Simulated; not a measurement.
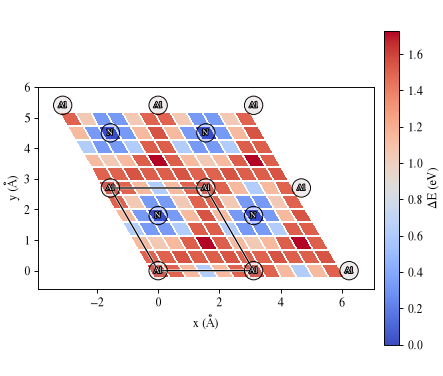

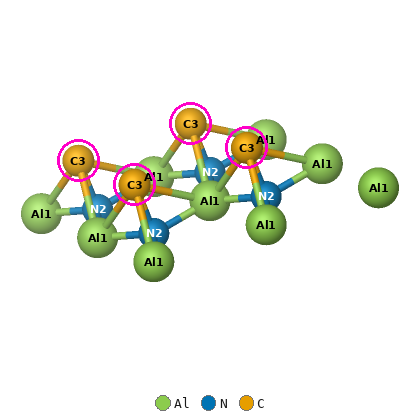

Energy landscape of C on a two-dimensional sheet of AlN of the honeycomb type (2 atoms of substrate and one adsorbate in a 1 × 1 cell). C is moved over the surface cell; relaxed at each place: the height of the adsorbate's atoms; substrate rigid; the origin of the map has the adsorbate above Al1. Places are given modulo a cell vector. The map is drawn in real space over the plane of the surface. The scan uses a 6 × 6 grid; 10 points were computed and 26 follow by symmetry. Energies are in eV, from the lowest grid point. Energies and slopes of some neighbouring points disagree (a jump in structure or state, or too coarse a mesh). The magnetic moment jumps between some neighbouring points. With one adsorbate in each 1 × 1 cell, its nearest image is 3.1 Å away, so neighbouring adsorbates interact. Computed with DFT PBE+D3(BJ), scalar-relativistic, plane waves, PAW. Settings: cutoff 420 eV, k-mesh 9×9×1, gaussian smearing 0.05 eV, spin-polarised.

The picture shows one coloured cell a grid point, labelled circles for the atoms of the top layer, the outline of one cell of the 2 × 2 shown. The second picture is the structure at the lowest point; rings mark the moved atoms.

What does the map say about the system?

The lowest grid point is at the top site over a surface N atom, (2/6, 4/6) of the cell vectors. The highest grid point, a sixfold hollow (Al–Al–Al–N–N–N), (4/6, 2/6) of the cell vectors, lies 1.73 eV above the lowest. At the lowest point the adsorbate has 1 N at 1.48 Å as nearest neighbours, at the highest 3 Al at 2.60 Å and 3 N at 2.60 Å. Its relaxed height above the top atom is 1.48 Å at the lowest and 1.87 Å at the highest point.

Grid values (eV):

```
second ↓, first →   0/6   1/6   2/6   3/6   4/6   5/6
              5/6  1.50  1.05  0.33  0.33  1.05  1.50
              4/6  1.14  0.33  0.00  0.33  1.14  1.55
              3/6  0.62  0.33  0.33  0.62  1.51  1.51
              2/6  1.14  1.05  1.14  1.51  1.73  1.51
              1/6  1.50  1.50  1.55  1.51  1.51  1.55
              0/6  1.58  1.50  1.14  0.62  1.14  1.50
```

The whole map (10 points run) took 15 min on 1 thread of Intel(R) Xeon(R) Platinum 8259CL CPU @ 2.50GHz (Skylake/Cascade Lake), on a shared host.

PAW datasets: the set soft_1.
